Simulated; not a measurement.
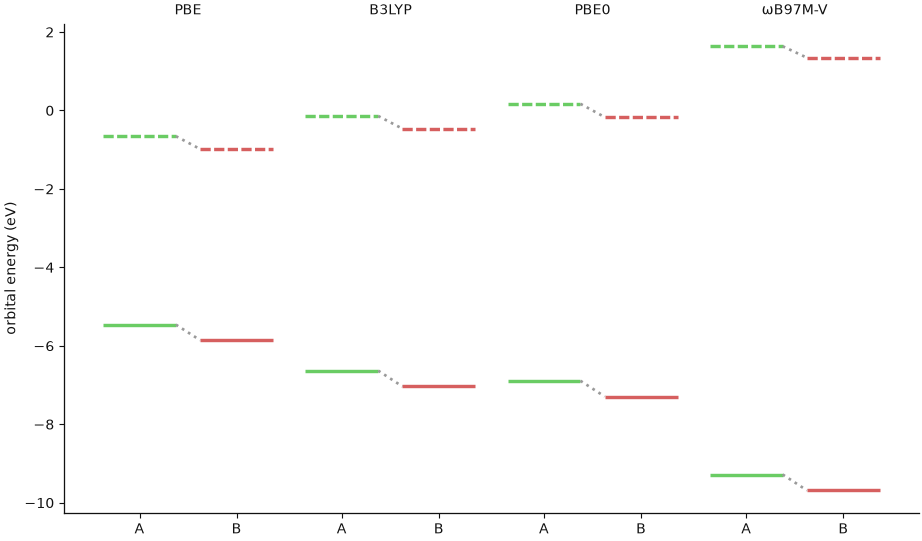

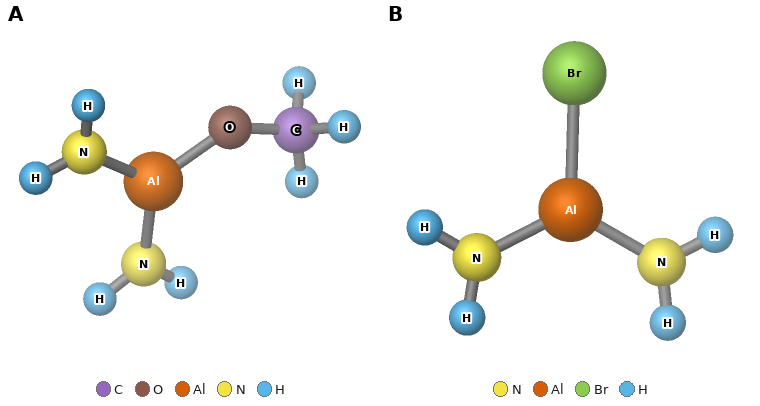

One change: A, CH₇AlN₂O (SMILES C[O][Al]([NH2])[NH2]), becomes B, AlN₂H₄Br (SMILES [NH2][Al]([NH2])[Br]). CH₃O (bound through O) on Al is replaced by Br. HOMO (solid) and LUMO (dashed) computed in def2-TZVPP at PBE0-D4/def2-TZVP geometries, both minima by their frequencies, gas phase. Empty levels above zero depend strongly on the basis.

What does the change do to HOMO and LUMO?

Answer. PBE: the HOMO falls by 0.40 eV, the LUMO falls by 0.33 eV, and the separation goes from 4.80 to 4.87 eV. B3LYP: the HOMO falls by 0.40 eV, the LUMO falls by 0.32 eV, and the separation goes from 6.49 to 6.57 eV. PBE0: the HOMO falls by 0.40 eV, the LUMO falls by 0.34 eV, and the separation goes from 7.06 to 7.12 eV. ωB97M-V: the HOMO falls by 0.41 eV, the LUMO falls by 0.29 eV, and the separation goes from 10.92 to 11.03 eV.

Do the functionals agree on the effect?

Answer. They agree on the direction for both levels; the HOMO shift lies between −0.41 and −0.40 eV and the LUMO shift between −0.34 and −0.29 eV, while the separations themselves differ by up to 6.2 eV between functionals.

Caveats: one conformer of each flexible molecule.
